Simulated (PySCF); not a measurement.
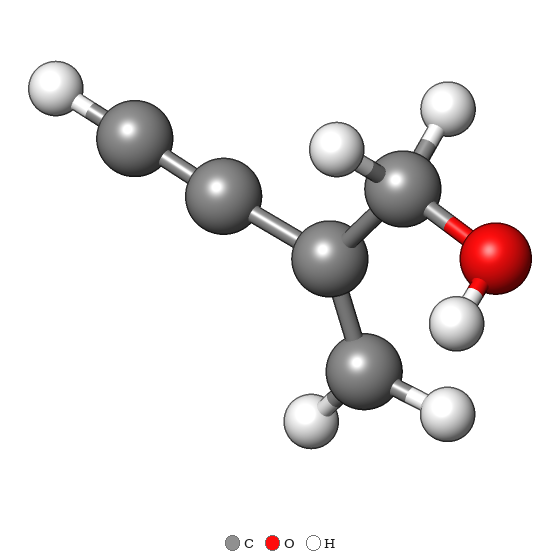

Structure of C₅H₆O, SMILES C#CC(=C)CO.

Simulated rotational absorption lines between 2 and 20 GHz at 2 K: rigid rotor with the equilibrium constants and dipole of one optimised conformer (PBE0-D3(BJ)/def2-SVP, PySCF 2.14.0), commonest isotopes; no centrifugal distortion, hyperfine structure, internal rotation or nuclear-spin weights; lines within 1 MHz of each other are summed.

**What are the rotational constants, and what kind of rotor is it?**

Rotational constants A, B, C = 8.106, 2.260, 1.801 GHz; Ray's κ = −0.85, an asymmetric top on the prolate side.

**Which dipole components drive the lines?**

|μa|, |μb|, |μc| = 0.52, 0.03, 1.14 D; c-type lines carry 72 % of the intensity in this range.

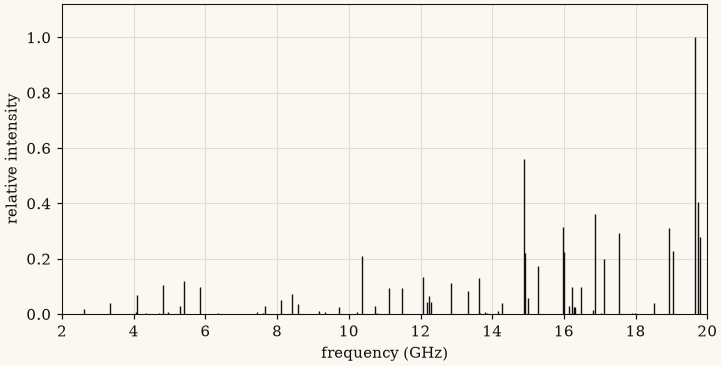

Caveats: coarse grid, loose stop and no frequency check, small forces are noise and the end may be a saddle.

Run time: the PBE0-D3(BJ)/def2-SVP geometry optimisation behind this (12 atoms in its input) took 20 s on one thread (processor not recorded).
